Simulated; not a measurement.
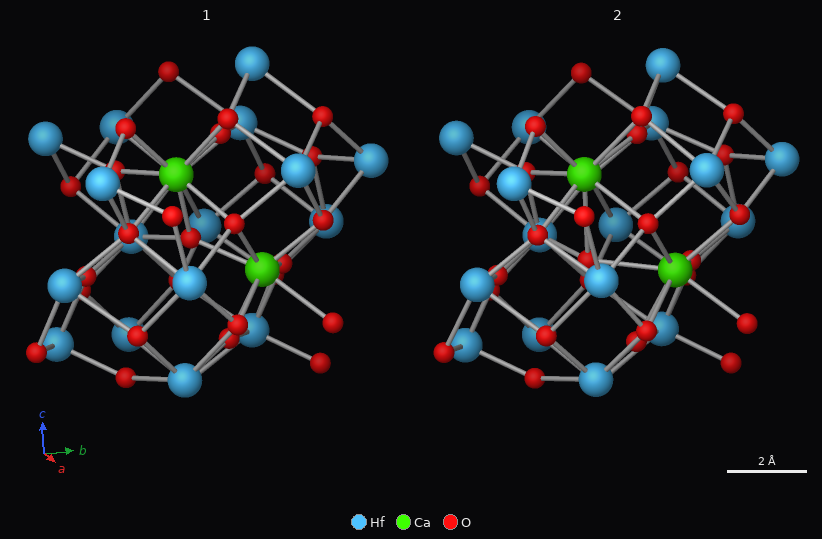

Two geometries of a defect cell of composition Hf$_{30}$Ca$_{2}$O$_{64}$, drawn at one scale. One is the start of a relaxation, the other its converged end. Style: ball-and-stick. Shown: the atoms within 5.0 Å of the atom that moves most (axes of the cell of the calculation (origin shifted)), slightly off an axis.

Theory: DFT, PBEsol, PAW, plane waves. (plane-wave cutoff 420 eV; k-point mesh 1 × 1 × 1; mesh shifted by (0.25, 0.25, 0.25); collinear spin; atoms relaxed in a fixed cell; force threshold 0.03 eV/Å; at most 80 steps)

Which geometry has the lower energy?

Structure 2 is the relaxed one. The atom that moves furthest is an O atom (0.66 Å along [0 −2 −3]). By element the largest moves are O 0.66 Å, Hf 0.19 Å, Ca 0.08 Å. The cell doesn't change. Some distances before and after: Ca–O 2.116 → 2.557 Å, Ca–O 2.047 → 2.284 Å, Ca–O 2.051 → 2.230 Å, Ca–O 2.120 → 2.290 Å. Bond angles that change, for instance: Ca–O–Ca 107.3° → 90.8°, Hf–O–Hf 132.7° → 143.3°, Hf–O–Ca 105.8° → 96.0°. Over 9 accepted moves (10 points after the start) the energy falls by 3.620 eV per cell of the calculation. The largest force component goes from 2.9 to 0.017 eV/Å. The line search rejected the trial step at point 9 of the run. The program noted that the starting moments weren't kept. The run took 20 s on 1 × NVIDIA GB200 with 8 threads of Arm Neoverse-V2, peak memory 2.2 GiB.
